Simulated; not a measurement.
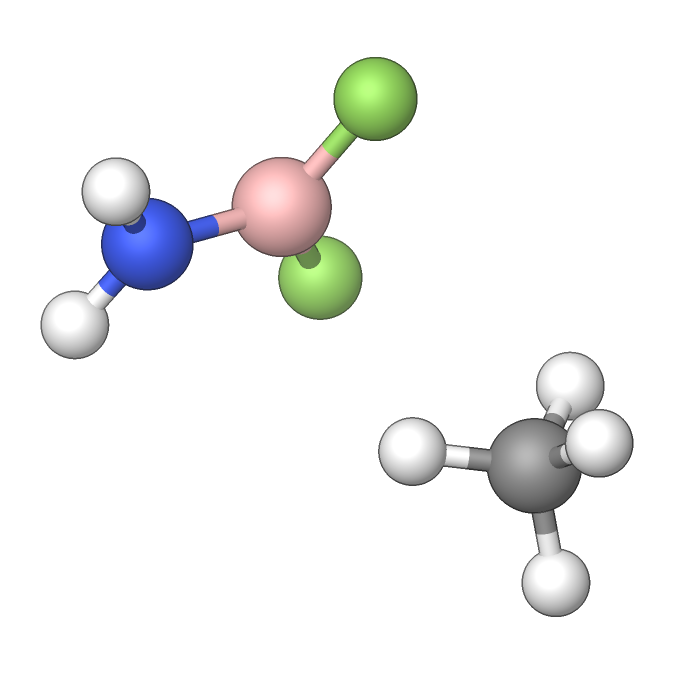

The picture shows a molecular structure as a ball-and-stick model. Colours: boron pink, nitrogen blue, fluorine green, hydrogen white, carbon grey.

The geometry was computed by an optimisation with PBE0-D4/def2-TZVP. No frequency run is at hand to confirm it as a minimum.

Which formula does it have?

Answer. CH₆BF₂N, 11 atoms: 1 carbon, 6 hydrogen, 1 boron, 2 fluorine and 1 nitrogen. Judged by distances it falls into 2 fragments: BF2H2N, CH4.

Count the bonded pairs by element.

Answer. 4 C–H, 2 B–F, 2 N–H, 1 B–N. Sticks follow a distance rule.

Give the symmetry (Schoenflies symbol).

Answer. Cs.

Time and hardware: the PBE0-D4/def2-TZVP run behind this (11 atoms in its input) took 35 s of wall time on 4 threads of Arm Neoverse V2. The host was shared with other jobs. The program was a development build.
